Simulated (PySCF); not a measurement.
# Frequency calculation of CH$_{2}$GeN

- system: CH$_{2}$GeN, multiplicity 2
- method: HF/6-31G*, UHF, dispersion D4, sfX2C (PySCF 2.14.0)

The geometry was optimised with HF/6-31G* saddle symmetrised.

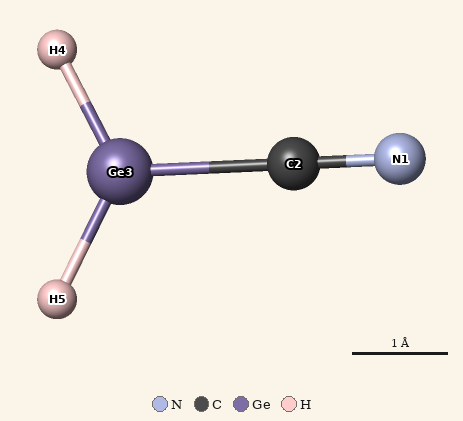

**Figure 1.** The structure (ball-and-stick view, seen at an oblique angle; atoms are numbered from 1 in the order of the input). Sticks mark near contacts. Bond lengths as drawn: C–Ge 1.88 Å, C–N 1.15 Å and Ge–H 1.50 Å.

### Input file (calc.py)
```python
import numpy
from pyscf import gto, scf, symm
from pyscf.hessian import thermo

mol = gto.Mole()
mol.atom = [
    ('N', (1.749779, -1.100705, 1.202986)),
    ('C', (0.911399, -0.573285, 0.626528)),
    ('Ge', (-0.461485, 0.290293, -0.317264)),
    ('H', (-1.613100, -0.561441, -0.773157)),
    ('H', (-0.304607, 1.767765, -0.545251)),
]
mol.spin = 1
mol.max_memory = 1860
mol.verbose = 3
mol.charge = 0
mol.basis = '6-31g*'
mol.build()

calc0 = scf.UHF(mol)
calc0 = calc0.sfx2c1e()
calc0.max_cycle = 100
calc0.disp = 'd4'
calc0 = calc0.newton()
calc0.kernel()

etot = calc0.e_tot
print('Final energy', etot)
hess = calc0.Hessian().kernel()
modes = thermo.harmonic_analysis(mol, hess)
print('frequencies (1/cm)', numpy.round(modes['freq_wavenumber'], 1))
symm.geom.TOLERANCE = 1e-3  # for the symmetry number
th = thermo.thermo(calc0, modes['freq_au'], 200, 101325)
thermo.dump_thermo(mol, th)
```

Run on 1 thread of Arm Neoverse V2, 24 GiB of memory available, shared host.

Run as:
```bash
OMP_NUM_THREADS=1 python calc.py
```

### The program's output
```
WARN: HOMO -0.100016588767767 >= LUMO -0.100016588767767

converged SCF energy = -2185.69130499008  <S^2> = 0.85200688  2S+1 = 2.0995303
Final energy -2185.691304990079

WARN: DFTD4 does not support analytical Hessian, using finite difference.

WARN: Mole.unit (angstrom) is changed to Bohr

frequencies (1/cm) [   0. +771.3j  285.2  +0.j   338.2  +0.j   542.5  +0.j   640.3  +0.j
  880.2  +0.j  2233.8  +0.j  2351.5  +0.j  2371.2  +0.j ]
temperature 200.0000 [K]
pressure 101325.00 [Pa]
Rotational constants [GHz] 139.47627 3.85410 3.75046
Symmetry number 2
Zero-point energy (ZPE) 0.02197 [Eh]   57677.199 [J/mol]
                           tot       elec      trans        rot        vib
Entropy [J/mol/K]       255.300      5.763    157.963     83.787      7.787
Cv [J/mol/K]             41.113      0.000     12.472     12.472     16.170
Cp [J/mol/K]             49.428      0.000     20.786     12.472     16.170
Internal energy [J/mol]                      2494.338   2494.338  58799.410
Internal energy [Eh]   -2185.66701  -2185.69130
Enthalpy [J/mol]                             4157.230   2494.338  58799.410
Enthalpy [Eh]          -2185.66638
Gibbs free energy [J/mol]                  -27435.397 -14263.133  57242.088
Gibbs free energy [Eh] -2185.68582
```

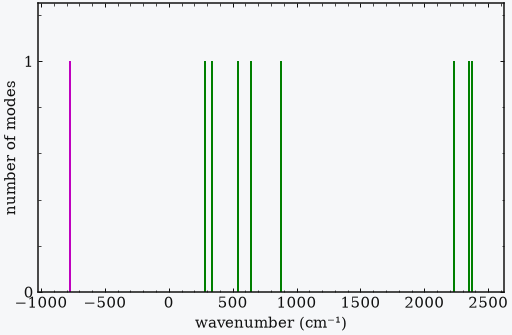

**Figure 2.** Harmonic vibrational wavenumbers from the force constants; neighbouring modes closer than 14 cm⁻¹ are counted in one stick, and imaginary ones are drawn at negative wavenumbers. 9 modes from 771i to 2371 cm⁻¹, 1 imaginary beyond 8i (771i cm⁻¹): a first-order saddle point, if the geometry is stationary.

### Results in brief

```csv
quantity,value
outcome,converged
total energy,−2185.691305 hartree
dispersion energy,−0.010708 hartree
basis functions,64
⟨S²⟩,0.852
zero-point energy,0.021968 hartree
dipole moment,4.02 D
"wavenumbers, lowest and highest",771i and 2371 cm⁻¹
wall time,50 s
peak memory,0.24 GiB
```

### Notes

The record of the run, not the program, notes: spin contamination. ⟨S²⟩ is 0.85 against 0.75 for a pure state: the solution is spin-contaminated.
